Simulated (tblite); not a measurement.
Energy and gradient calculation of C$_{2}$H$_{10}$AlNO

C$_{2}$H$_{10}$AlNO, SMILES CO[CH2][AlH2-][NH3+], computed with GFN2-xTB, R-SCC (tblite 0.8.0).

The geometry comes from this level: GFN2-xTB.

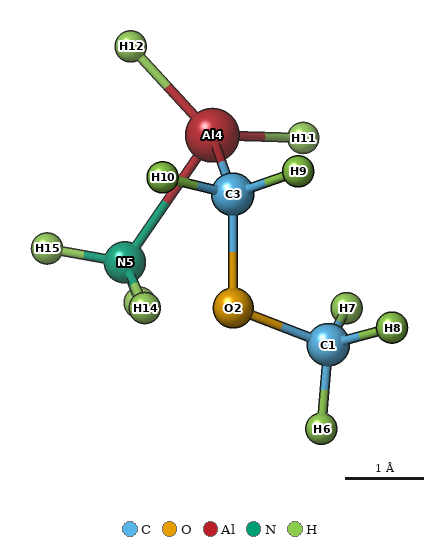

**Figure 1.** The structure as given in the input (ball-and-stick view, seen at a tilt; atoms are numbered from 1 in the order of the input). Sticks mark near contacts. Bond lengths as drawn: Al–C 2.05 Å, Al–H 1.56 Å, Al–N 2.05 Å, C–H 1.09 to 1.10 Å, C–O 1.40 to 1.47 Å and H–N 1.02 to 1.03 Å.

Input (job.py):
```python
# GFN2-xTB energy and gradient
import json
import numpy as np
from tblite.interface import Calculator
from tblite.interface import symbols_to_numbers

symbols = list(map(str, np.loadtxt("input.xyz", skiprows=2, usecols=0, dtype=str, ndmin=1)))
numbers = np.array(symbols_to_numbers(symbols))
positions = np.loadtxt("input.xyz", skiprows=2, usecols=(1, 2, 3), ndmin=2) / 0.5291772

xtb = Calculator("GFN2-xTB", numbers, positions, charge=0, uhf=0)
xtb.set("accuracy", 0.1)
wfn = xtb.singlepoint()

print(f"Total energy: {wfn.get('energy'):.8f} Eh")
eps = np.atleast_2d(wfn.get("orbital-energies")) * 27.211386
occ = np.atleast_2d(wfn.get("orbital-occupations"))
filled = occ.sum(axis=0) if eps.shape[0] == 1 else occ[0]
homo = np.nonzero(filled > 0.5)[0].max()
print("  MO   occupation   energy/eV")
for i in range(max(0, homo - 4), min(eps.shape[1], homo + 5)):
    print(f"{i + 1:4d} {filled[i]:10.4f} {eps[0, i]:12.4f}")
mu = wfn.get("dipole") * 2.541746
print(f"Dipole moment: {np.linalg.norm(mu):.4f} D, components " + " ".join(f"{c:.4f}" for c in mu))
q = wfn.get("charges")
g = wfn.get("gradient")
print("atom     charge      dE/dx        dE/dy        dE/dz   (Eh/bohr)")
for i, s in enumerate(symbols):
    print(f"{s:<2}{i + 1:<3} {q[i]:9.4f} {g[i, 0]:12.7f} {g[i, 1]:12.7f} {g[i, 2]:12.7f}")
print(f"gradient norm {np.linalg.norm(g):.6f} Eh/bohr")
out = {k: np.asarray(wfn.get(k)).tolist() for k in ("energy", "gradient", "charges", "dipole", "orbital-energies", "orbital-occupations")}
out.update(symbols=symbols, positions=(positions * 0.529177210903).tolist())
json.dump(out, open("results.json", "w"))
```

File input.xyz:
```
15
start geometry
C     -0.605510     0.487710     1.744450
O      0.483920     0.867030     0.949520
C      1.243770    -0.304690     0.505890
Al     0.216260    -1.224380    -1.012370
N     -0.547550     0.580130    -1.627060
H     -1.179210     1.389440     1.963910
H     -1.235200    -0.245000     1.218300
H     -0.266650     0.037630     2.685740
H      1.572400    -0.838170     1.414450
H      2.169670     0.136580     0.096190
H     -1.067000    -2.055560    -0.706710
H      1.080530    -1.624470    -2.241940
H     -1.541390     0.704160    -1.797010
H     -0.287420     1.112570    -0.780930
H     -0.036620     0.977020    -2.412430
```

Run as:
```bash
python job.py
```

Log:
```
------------------------------------------------------------
  cycle        total energy    energy error   density error
------------------------------------------------------------
      1     -17.29719473263  -1.7460857E+01   3.7492304E-01
      2     -17.39849727242  -1.0130254E-01   2.1901735E-01
      3     -17.40795884734  -9.4615749E-03   1.1933323E-01
      4     -17.41622038279  -8.2615355E-03   5.1276811E-02
      5     -17.41838855058  -2.1681678E-03   1.6099919E-02
      6     -17.41919782261  -8.0927203E-04   6.2639590E-03
      7     -17.41922276801  -2.4945404E-05   2.3008692E-03
      8     -17.41922471783  -1.9498227E-06   5.3697172E-04
      9     -17.41922482071  -1.0287425E-07   2.8664711E-04
     10     -17.41922485814  -3.7435832E-08   8.6220215E-05
     11     -17.41922487401  -1.5870263E-08   2.8136673E-05
     12     -17.41922487401   1.3358203E-12   1.3728000E-05
     13     -17.41922487446  -4.4670045E-10   2.5013284E-06
     14     -17.41922487450  -4.2888360E-11   9.1009421E-07
------------------------------------------------------------

 total:                                   0.046 sec
Total energy: -17.41922487 Eh
  MO   occupation   energy/eV
  12     2.0000     -12.1292
  13     2.0000     -11.7903
  14     2.0000     -11.4062
  15     2.0000     -10.1985
  16     2.0000      -9.3777
  17     0.0000      -4.0789
  18     0.0000      -3.5977
  19     0.0000      -2.7646
  20     0.0000      -1.8989
Dipole moment: 4.3448 D, components -2.1360 3.6957 -0.8099
atom     charge      dE/dx        dE/dy        dE/dz   (Eh/bohr)
C 1      0.0444   -0.0000799    0.0001308   -0.0000311
O 2     -0.3520    0.0001197   -0.0000284   -0.0000812
C 3     -0.0669   -0.0000351    0.0000428    0.0000366
Al4      0.2969   -0.0001767   -0.0000289   -0.0001927
N 5     -0.3205   -0.0004678   -0.0001026   -0.0001862
H 6      0.0369   -0.0000139    0.0000204    0.0000125
H 7      0.0450   -0.0000425   -0.0000424   -0.0000357
H 8      0.0316    0.0000366   -0.0000504    0.0001418
H 9      0.0112    0.0000302    0.0000043    0.0000554
H 10     0.0377   -0.0000068   -0.0000920    0.0000366
H 11    -0.2042    0.0001157    0.0000153    0.0000463
H 12    -0.2062    0.0000741    0.0000381    0.0000108
H 13     0.1988    0.0004712   -0.0000578    0.0001107
H 14     0.2428    0.0000271    0.0001117    0.0002578
H 15     0.2045   -0.0000520    0.0000390   -0.0001815
gradient norm 0.000897 Eh/bohr
```

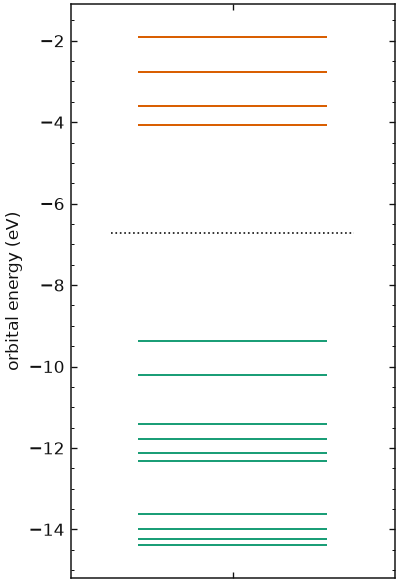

**Figure 2.** Orbital energies near the frontier; the dotted line parts filled from empty levels, and levels within 0.02 eV of each other stand side by side. Highest filled −9.38 eV, lowest empty −4.08 eV, 5.30 eV apart.

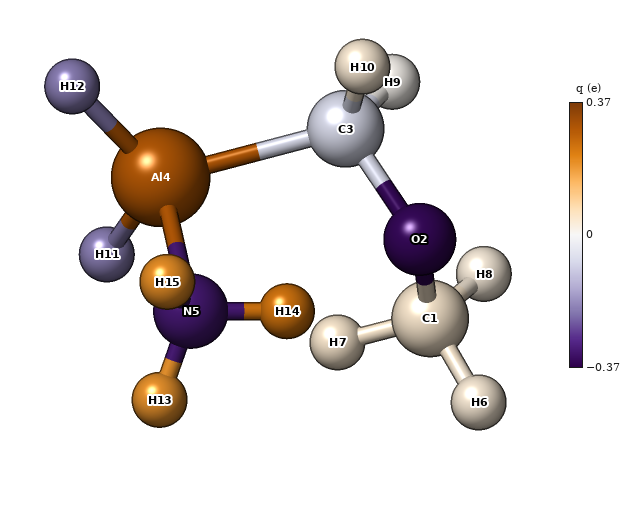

**Figure 3.** Mulliken charges, as the colour of each atom (ball-and-stick view, seen at a tilt; atoms are numbered from 1 in the order of the input). By element: C −0.07 to +0.04, O −0.35, Al +0.30, N −0.32 and H −0.21 to +0.24 e.

Summary:

| quantity | value |
| --- | --- |
| outcome | converged |
| total energy | −17.419225 hartree |
| basis functions | 35 |
| largest force | 0.026 eV/Å |
| HOMO | −9.38 eV |
| LUMO | −4.08 eV |
| dipole moment | 4.34 D |
| hardware | 1 thread of Intel Xeon @ 2.50GHz (Skylake/Cascade Lake), 189 GiB of memory available, shared host |
| wall time | 0.65 s |
| peak memory | 0.067 GiB |
